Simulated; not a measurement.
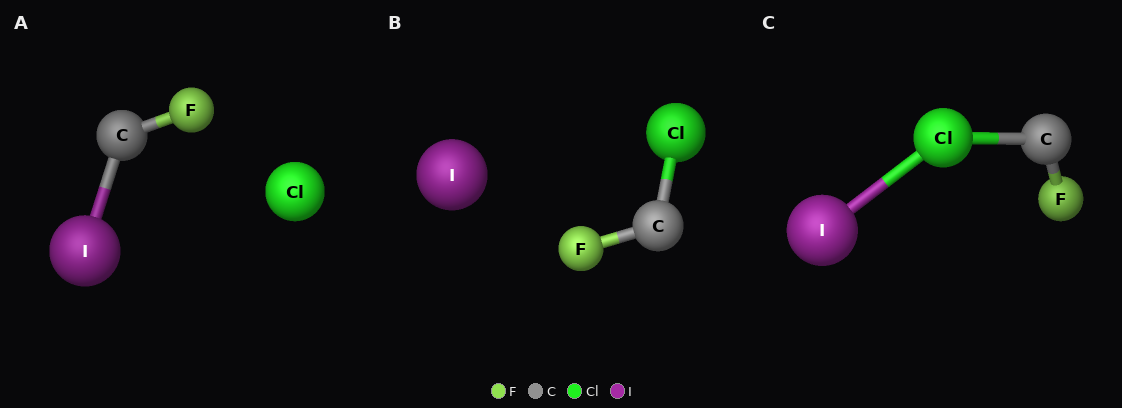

3 stationary structures of one formula. Charge +1, singlet. Geometries: PBE-D4/def2-SVP. Electronic energies: PBE-D4/def2-SVP, without zero-point energy. No frequency run is at hand to confirm each as a minimum.

Question: Rank them by energy, lowest first.

Answer: C is lowest (Cs); B lies 19.5 kcal/mol above it (Cs), A lies 43.1 kcal/mol above it (Cs).

Run times: 3 timed runs behind this (inputs of 4 atoms) needed 14 to 35 s of wall time each, on 2 threads of Arm Neoverse V1. The hosts were shared with other jobs. The program was a development build.
